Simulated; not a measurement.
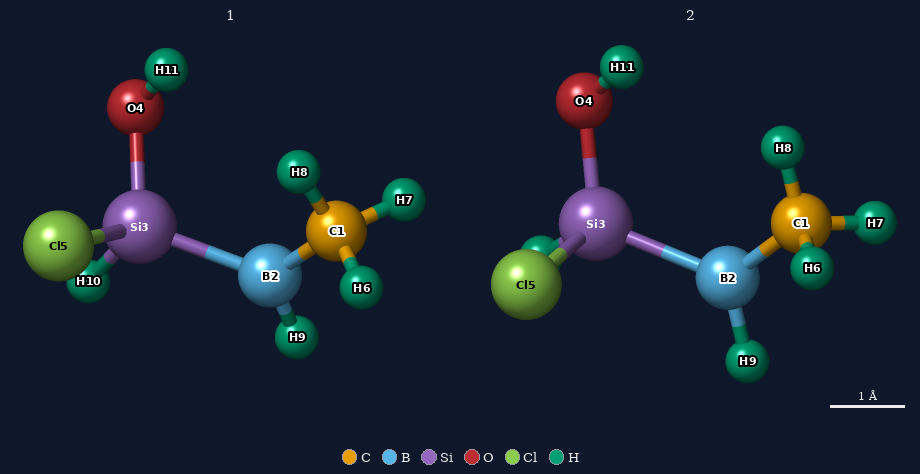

Two geometries of CH₆BClOSi (coarse preliminary run), drawn at one scale. One is the start of a relaxation, the other its converged end. A ball-and-stick model, seen at a tilt.

Computed with RKS PBE-D4/def2-SVP. Set-up: force threshold 0.03 eV/Å; at most 200 steps.

Which one is relaxed?

Answer. Structure 2 is the relaxed one. The start comes from a force field. The atom that moves furthest after the best rigid fit is Cl5 (0.58 Å). Largest moves by element: Cl 0.58 Å, H 0.57 Å, O 0.30 Å, Si 0.16 Å, C 0.13 Å, B 0.11 Å. Some distances before and after: B2–Si3 1.914 → 2.004 Å, B2–H9 1.138 → 1.221 Å, O4–H11 1.034 → 0.974 Å, C1–B2 1.520 → 1.564 Å. Among the angles between lasting bonds that change: B2–Si3–Cl5 109.9° → 93.5°, B2–Si3–H10 110.7° → 122.1°, Si3–O4–H11 106.0° → 114.2°. Among other motions, groups turn about B2–Si3 by about 30°. Over 15 accepted moves (16 points after the start) the energy falls by 10.5 kcal/mol. Largest force component: 2.2 eV/Å at the start, 0.027 eV/Å at the end. The line search rejected the trial step at point 10 of the run, counted from 0. Cost: 26 s on 4 threads of Arm Neoverse V1, with other jobs on the host.
